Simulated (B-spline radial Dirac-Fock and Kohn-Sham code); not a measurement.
Bk⁴⁺ ([Rn] 5f7). Computed with a B-spline radial code: independent-particle rates on relativistic LDA orbitals of the hole state (multipoles to L = 3), energies from Dirac–Fock ΔSCF. Widths ruled by Coster–Kronig decay come out up to twice the measured ones in this model.

Before looking at the plot, say what to expect. Its caption: X-ray emission lines that fill an N1 (4s) hole, as sticks, on a logarithmic intensity axis. Multiplet splitting by the open shell is left out.

The strongest line is N1-N3 at 500.6 eV with 51.1 % of the photons, then N1-O2 at 1.4280 keV (34 %), N1-P2 at 1.7292 keV (7.4 %), N1-O3 at 1.5059 keV (4.9 %), N1-P3 at 1.7438 keV (1.4 %). The hole has a width of 11.8 eV and a fluorescence yield of 8.81 × 10⁻⁴.

The result:

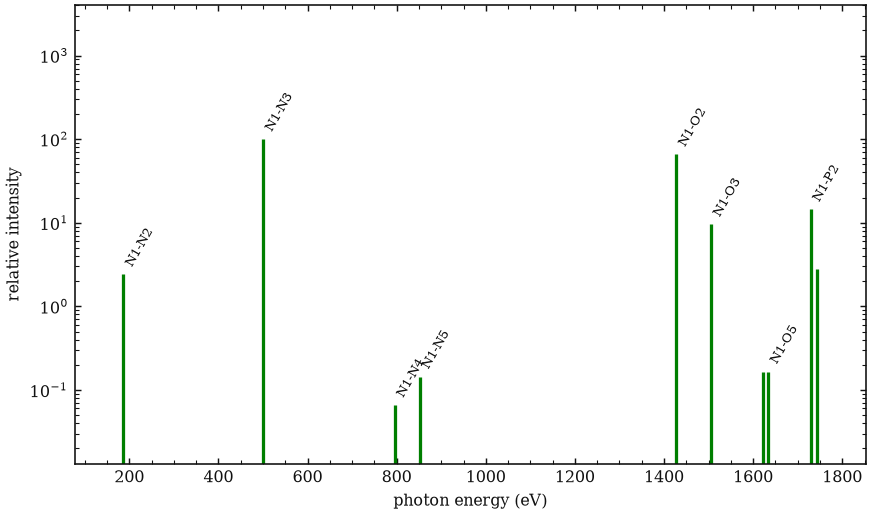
